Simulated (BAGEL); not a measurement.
# C2H5O2 (SMILES COC[O]): ROHF/cc-pVDZ (density fitting with qzvpp-jkfit)

Aim: the energy change on altering one bond length of C2H5O2 at ROHF/cc-pVDZ (density fitting with qzvpp-jkfit), from 2 runs. 

The results are computed with BAGEL 1.2.2.

1 further run of the same task is left out (set aside as unsound or not needed).

**1. Starting point**

C2H5O2: 9 atoms, total charge 0, spin state doublet. SMILES: `COC[O]`. The coordinates come from a GFN2-xTB relaxation. This is one conformer, not always the lowest.

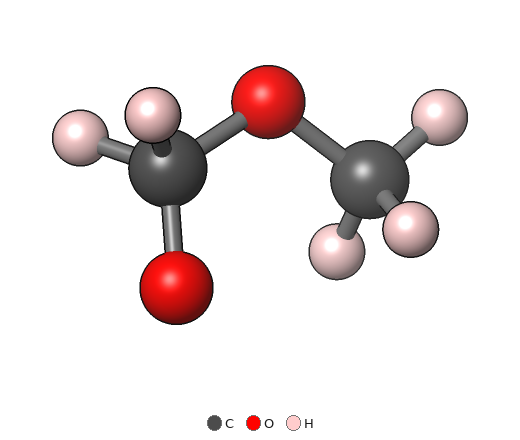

The structure, seen from a chosen angle (carbon dark grey, oxygen red, hydrogen pink).

**2. A single-point energy at ROHF/cc-pVDZ (density fitting with qzvpp-jkfit)**

File hf.json:

```json
{ "bagel": [

{
  "title": "molecule",
  "basis": "cc-pvdz.json",
  "df_basis": "qzvpp-jkfit",
  "angstrom": "true",
  "geometry": [
    { "atom": "C", "xyz": [   -0.334660,    0.901870,   -0.729480 ] },
    { "atom": "O", "xyz": [    0.376480,    0.553220,    0.430150 ] },
    { "atom": "C", "xyz": [    0.351560,   -0.829200,    0.736180 ] },
    { "atom": "O", "xyz": [   -0.284480,   -1.620790,   -0.029630 ] },
    { "atom": "H", "xyz": [    0.068660,    0.373380,   -1.599630 ] },
    { "atom": "H", "xyz": [   -1.387930,    0.618730,   -0.632560 ] },
    { "atom": "H", "xyz": [   -0.231890,    1.977190,   -0.847500 ] },
    { "atom": "H", "xyz": [    0.004390,   -0.869460,    1.808890 ] },
    { "atom": "H", "xyz": [    1.437860,   -1.104940,    0.863590 ] }
  ]
},
{ "title": "rohf", "nopen": 1 },
{ "title": "print", "file": "orbitals.molden", "orbitals": "true" }

]}
```

The basis set cc-pVDZ is read from a file made from the Basis Set Exchange's data (not shown).

Started as:

```sh
$ BAGEL_NUM_THREADS=1 BAGEL hf.json > hf.out
```

What it wrote:

```text
* using 1 threads per process

  ===============================================================
  ===============================================================

  *** Geometry ***

  { "atom" : "C", "xyz" : [     -0.632416,      1.704287,     -1.378517 ] },
  { "atom" : "O", "xyz" : [      0.711444,      1.045434,      0.812866 ] },
  { "atom" : "C", "xyz" : [      0.664352,     -1.566961,      1.391179 ] },
  { "atom" : "O", "xyz" : [     -0.537589,     -3.062849,     -0.055993 ] },
  { "atom" : "H", "xyz" : [      0.129749,      0.705586,     -3.022863 ] },
  { "atom" : "H", "xyz" : [     -2.622808,      1.169230,     -1.195365 ] },
  { "atom" : "H", "xyz" : [     -0.438209,      3.736348,     -1.601543 ] },
  { "atom" : "H", "xyz" : [      0.008296,     -1.643041,      3.418307 ] },
  { "atom" : "H", "xyz" : [      2.717162,     -2.088034,      1.631949 ] },

  Number of auxiliary basis functions:      394

  Since a DF basis is specified, we compute 2- and 3-index integrals:
    o Being stored without compression. Storage requirement is 0.021 GB

  Number of basis functions:       81
  Number of electrons      :       33

    * METHOD: MOLECULE                             0.43

  *** Open-shell HF ***

  === Nuclear Repulsion ===
   129.2772807599

      * DIIS with orbital gradients will be used.

  === ROHF iteration (cc-pvdz.json) ===
      0       -228.03230653          0.03110603           0.20
      1       -228.17209376          0.02450765           0.23
      2       -228.22334242          0.01580363           0.23
      3       -228.27800565          0.00450372           0.22
      4       -228.28824027          0.00312229           0.17
      5       -228.29929705          0.00193782           0.24
      6       -228.30363706          0.00086844           0.27
      7       -228.30540393          0.00022901           0.35
      8       -228.30524990          0.00006649           0.33
      9       -228.30531182          0.00001894           0.22
     10       -228.30532379          0.00000519           0.19
     11       -228.30532525          0.00000129           0.17
     12       -228.30532645          0.00000062           0.20
     13       -228.30532644          0.00000024           0.19
     14       -228.30532652          0.00000013           0.20
     15       -228.30532654          0.00000008           0.17
     16       -228.30532654          0.00000006           0.18
     17       -228.30532655          0.00000004           0.20
     18       -228.30532655          0.00000004           0.19
     19       -228.30532655          0.00000003           0.16
     20       -228.30532655          0.00000003           0.20
     21       -228.30532655          0.00000002           0.18
     22       -228.30532655          0.00000001           0.15
     23       -228.30532655          0.00000001           0.14
    * SCF iteration converged.

    * S^2 (ROHF) is 0.7500

    * Permanent dipole moment:
           (   -0.018086,     0.068950,    -0.045305) a.u.

    * METHOD: ROHF                                 5.37

    * METHOD: PRINT                                0.02

  ===============================================================
```

It took 6.6 s on 1 thread of Intel Xeon at 2.50GHz (Skylake/Cascade Lake), shared host.

**3. The distorted shape, same level**

File input.json:

```json
{ "bagel" : [

{
  "title" : "molecule",
  "basis" : "cc-pvdz.json",
  "df_basis" : "qzvpp-jkfit",
  "angstrom" : "true",
  "geometry" : [
    { "atom" : "C", "xyz" : [      -0.548016,       1.006472,      -1.077392 ] },
    { "atom" : "O", "xyz" : [       0.376480,       0.553220,       0.430150 ] },
    { "atom" : "C", "xyz" : [       0.351560,      -0.829200,       0.736180 ] },
    { "atom" : "O", "xyz" : [      -0.284480,      -1.620790,      -0.029630 ] },
    { "atom" : "H", "xyz" : [      -0.144696,       0.477982,      -1.947542 ] },
    { "atom" : "H", "xyz" : [      -1.601286,       0.723332,      -0.980472 ] },
    { "atom" : "H", "xyz" : [      -0.445246,       2.081792,      -1.195412 ] },
    { "atom" : "H", "xyz" : [       0.004390,      -0.869460,       1.808890 ] },
    { "atom" : "H", "xyz" : [       1.437860,      -1.104940,       0.863590 ] }
  ]
},

{
  "title" : "rohf",
  "nopen" : 1
},

{
  "title" : "print",
  "file" : "orbitals.molden",
  "orbitals" : "true"
}

]}
```

The basis set cc-pVDZ is read from a file made from the Basis Set Exchange's data (not shown).

Started as:

```sh
$ BAGEL_NUM_THREADS=1 BAGEL input.json > input.out
```

What it wrote:

```text
* using 1 threads per process

  ===============================================================
  ===============================================================

  *** Geometry ***

  { "atom" : "C", "xyz" : [     -1.035600,      1.901956,     -2.035976 ] },
  { "atom" : "O", "xyz" : [      0.711444,      1.045434,      0.812866 ] },
  { "atom" : "C", "xyz" : [      0.664352,     -1.566961,      1.391179 ] },
  { "atom" : "O", "xyz" : [     -0.537589,     -3.062849,     -0.055993 ] },
  { "atom" : "H", "xyz" : [     -0.273436,      0.903255,     -3.680321 ] },
  { "atom" : "H", "xyz" : [     -3.025992,      1.366899,     -1.852824 ] },
  { "atom" : "H", "xyz" : [     -0.841393,      3.934017,     -2.259001 ] },
  { "atom" : "H", "xyz" : [      0.008296,     -1.643041,      3.418307 ] },
  { "atom" : "H", "xyz" : [      2.717162,     -2.088034,      1.631949 ] },

  Number of auxiliary basis functions:      394

  Since a DF basis is specified, we compute 2- and 3-index integrals:
    o Being stored without compression. Storage requirement is 0.021 GB

  Number of basis functions:       81
  Number of electrons      :       33

    * METHOD: MOLECULE                             0.42

  *** Open-shell HF ***

  === Nuclear Repulsion ===
   121.2376461018

      * DIIS with orbital gradients will be used.

  === ROHF iteration (cc-pvdz.json) ===
      0       -227.96322442          0.03129950           0.23
      1       -228.10464723          0.02460091           0.19
      2       -228.15950438          0.01565705           0.17
      3       -228.21345665          0.00422665           0.22
      4       -228.22393721          0.00311754           0.19
      5       -228.23528866          0.00227890           0.19
      6       -228.24115032          0.00153227           0.18
      7       -228.24369126          0.00041374           0.16
      8       -228.24343528          0.00010266           0.15
      9       -228.24361695          0.00003644           0.14
     10       -228.24360524          0.00000725           0.15
     11       -228.24361263          0.00000301           0.17
     12       -228.24361378          0.00000118           0.16
     13       -228.24361396          0.00000071           0.16
     14       -228.24361400          0.00000030           0.15
     15       -228.24361405          0.00000020           0.13
     16       -228.24361406          0.00000018           0.15
     17       -228.24361406          0.00000017           0.17
     18       -228.24361406          0.00000014           0.16
     19       -228.24361406          0.00000011           0.17
     20       -228.24361406          0.00000008           0.16
     21       -228.24361406          0.00000005           0.20
     22       -228.24361406          0.00000002           0.21
     23       -228.24361406          0.00000001           0.17
    * SCF iteration converged.

    * S^2 (ROHF) is 0.7500

    * Permanent dipole moment:
           (    0.287121,    -0.119443,     0.461704) a.u.

    * METHOD: ROHF                                 4.44

    * METHOD: PRINT                                0.02

  ===============================================================
```

Wall time 5.4 s (1 thread of Intel Xeon at 2.50GHz (Skylake/Cascade Lake), shared host).

**4. What came out**

Level: ROHF/cc-pVDZ (density fitting with qzvpp-jkfit).

| quantity | value |
| --- | --- |
| first shape: total energy | -228.30533 Eh |
| first shape: dipole moment | 0.21 D |
| first shape: ⟨S²⟩ | 0.750 |
| distorted shape: total energy | -228.24361 Eh |
| distorted shape: dipole moment | 1.41 D |
| distorted shape: ⟨S²⟩ | 0.750 |
| energy change with the C1–O2 bond stretched from 1.404 to 1.826 Å | 1.679 eV |

In words: With the C1–O2 bond stretched from 1.404 to 1.826 Å the energy rises by 1.68 eV (162 kJ/mol). The first shape isn't relaxed at this level, so the change isn't measured from a minimum.
